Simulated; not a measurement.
**TiH2 (singlet): inputs that go wrong at distance Ti1–H2 = 2.950 Å**

2 inputs are run for TiH2 (singlet) as typed; the log has to tell whether the result can be used and what must change.

Computed with an electronic-structure code, Gaussian basis. Level: the settings change from run to run.

32 further runs of the same task are left out: 9 for a known fault of the program, 19 that didn't finish, 4 set aside as unsound or not needed.

## Step 1: The geometry

The geometry derives from a PBE0/def2-TZVP stationary point (not a proven minimum). One bond is set to the value named and the two fragments are kept rigid.

3 atoms, charge 0, spin multiplicity 1.

Atoms are counted from 1 here; the program's logs count them from 0.

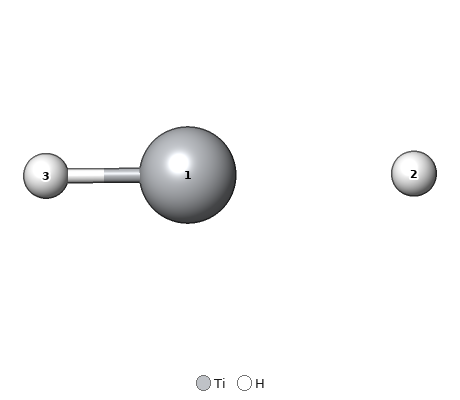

The geometry (titanium light grey, hydrogen white); atoms are numbered from 1 in the order of the file.

Geometry (Å):

```xyz
3

Ti    0.0000    0.0000    0.3675
H     0.0000    0.0000   -2.5825
H     0.0000    0.0000    2.2149
```

## Step 2: Attempt 1

in.yaml reads:

```yaml
crystal:
  periodic: [false, false, false]
  atoms:
    - {symbol: Ti, position_ang: [0.000000, 0.000000, 0.367533]}
    - {symbol: H, position_ang: [0.000000, 0.000000, -2.582467]}
    - {symbol: H, position_ang: [0.000000, 0.000000, 2.214933]}
basis:
  gaussian: {orbitals: def2-SVP}
magnetization: {spin_polarized: true, initial_magnetization: 1}
correlation: {method: ccsdt_q, electrons: outside_noble_gas}
accuracy: high
output: {forces: true}
```

Started as:

```
dft run in.yaml --threads 1 --pin off --events-out ev --progress --plain --max-ram 2393MiB
```

Standard output:

```text
Error: a molecule whose nuclei and cores have a total charge of 24 cannot have a net charge of 0 together with 1 unpaired electrons
```

It took 0.03 s on 1 thread of Arm Neoverse N1, shared host.

**Diagnosis.** The run was refused. The number of unpaired electrons doesn't fit the electron count. To mend it, make charge and initial_magnetization agree.

## Step 3: Attempt 2

in.yaml reads:

```yaml
crystal:
  periodic: [false, false, false]
  atoms:
    - {symbol: Ti, position_ang: [0.000000, 0.000000, 0.367533]}
    - {symbol: H, position_ang: [0.000000, 0.000000, -2.582467]}
    - {symbol: H, position_ang: [0.000000, 0.000000, 2.214933]}
basis:
  gaussian: {orbitals: STO-3G}
hamiltonian: {xc: pbe}
correlation: {active_space: {window: {electrons: 2, orbitals: 2}}}
scf: {lower_state_search: off}
```

Same command.

Standard output:

```text
Error: invalid value for `correlation.active_space`: it starts from restricted Hartree–Fock orbitals; set hamiltonian.xc: hf without magnetization.spin_polarized
```

It took 0.03 s on 1 thread of Arm Neoverse N1, shared host.

What is wrong: The run was refused. An active space is asked on a functional's orbitals. Cure: start from Hartree-Fock.

## Step 4: Summary

```csv
attempt,level,ended,cause,time
1,CCSDT(Q) on UHF/def2-SVP,refused,the number of unpaired electrons doesn't fit the electron count,0.03 s
2,"CASSCF(2,2)/STO-3G",refused,an active space is asked on a functional's orbitals,0.03 s
```

2 refused.
